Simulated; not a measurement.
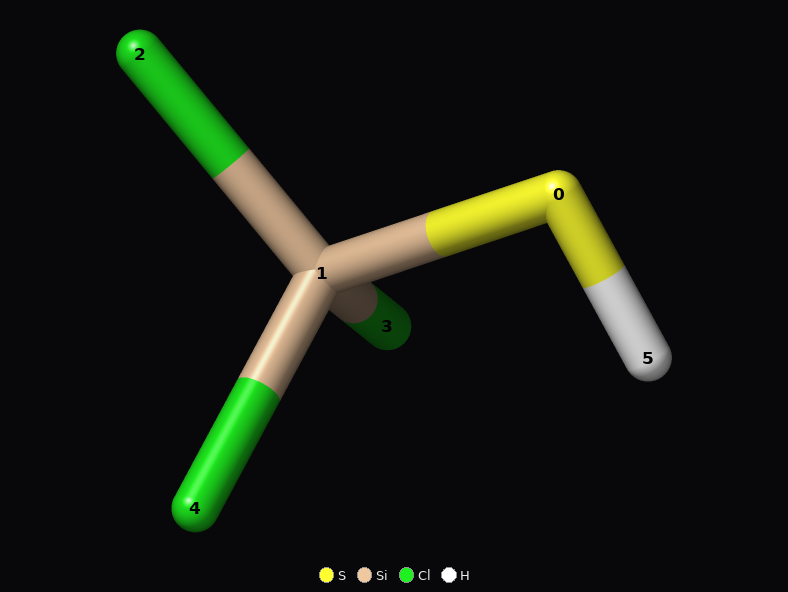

The picture shows the input geometry. Atoms are numbered from 0, in the order of the input.

Input file:

```yaml
crystal:
  periodic: [false, false, false]
  atoms:
    - {symbol: S, position_ang: [-0.940080, 0.592992, 1.339950]}
    - {symbol: Si, position_ang: [0.330725, -0.258058, -0.106204]}
    - {symbol: Cl, position_ang: [1.642323, -1.420191, 0.913449]}
    - {symbol: Cl, position_ang: [-0.685377, -1.396016, -1.449744]}
    - {symbol: Cl, position_ang: [1.347285, 1.150594, -1.162045]}
    - {symbol: H, position_ang: [-1.652774, 1.266778, 0.418494]}
basis:
  gaussian: {orbitals: "6-31G*"}
hamiltonian: {xc: {name: BLYP}, dispersion: d4}
md: {timestep: 1 fs, n_steps: 30, ensemble: nvt_langevin, temperature: 1500, initial_velocities: maxwell_boltzmann, friction: 0.01, seed: 380}
```

Command:

```sh
dft run in.yaml --threads 4 --pin off --events-out ev --progress --plain --max-ram 10444MiB
```

Output (its end):

```
mean field -56298.30998705 eV, -2068.9247316591 hartree, gradient 1.3e-5 eV, S^2 0.000000; 1 other end points of the search recorded, 0 dependent functions left out
the calculation of the forces begins
reference -56298.31032627 eV, -2068.9247441250 hartree; 41, 41 occupied and 56, 56 virtual orbitals, 1137 factors
md step    30: t =    30.00 fs  T =  1323.9 K  F+E_penalty+E_count = -56298.94380127 eV  E_kin = 1.026802 eV  (25 SCF iters, 5 dispersion substeps)
Total energy: -56298.94414049 eV, -2068.9480363680 hartree
Atom 0 at    -0.713403     0.859690     1.336035 Å, force    -1.912380     0.202873     1.013597 eV/Å
Atom 1 at     0.181743    -0.283638    -0.151123 Å, force     1.732501    -0.945974     0.102540 eV/Å
Atom 2 at     1.662358    -1.373928     0.969881 Å, force    -0.894673     0.076744    -0.559864 eV/Å
Atom 3 at    -0.582598    -1.434145    -1.724139 Å, force    -0.194609     0.146507     0.648931 eV/Å
Atom 4 at     1.194634     1.250114    -0.997280 Å, force     1.010401     0.799792    -1.506512 eV/Å
Atom 5 at    -1.402544     1.691466     0.468081 Å, force     0.258760    -0.279943     0.301308 eV/Å
Dipole moment:    -0.374778     0.184601    -0.056537 e Å
```

Self-consistency was reached.

Timing: a run of the calculation behind this (6 atoms in its input) took 33 s of wall time on 4 threads of Arm Neoverse V1. The host was shared with other jobs. The program was a development build.
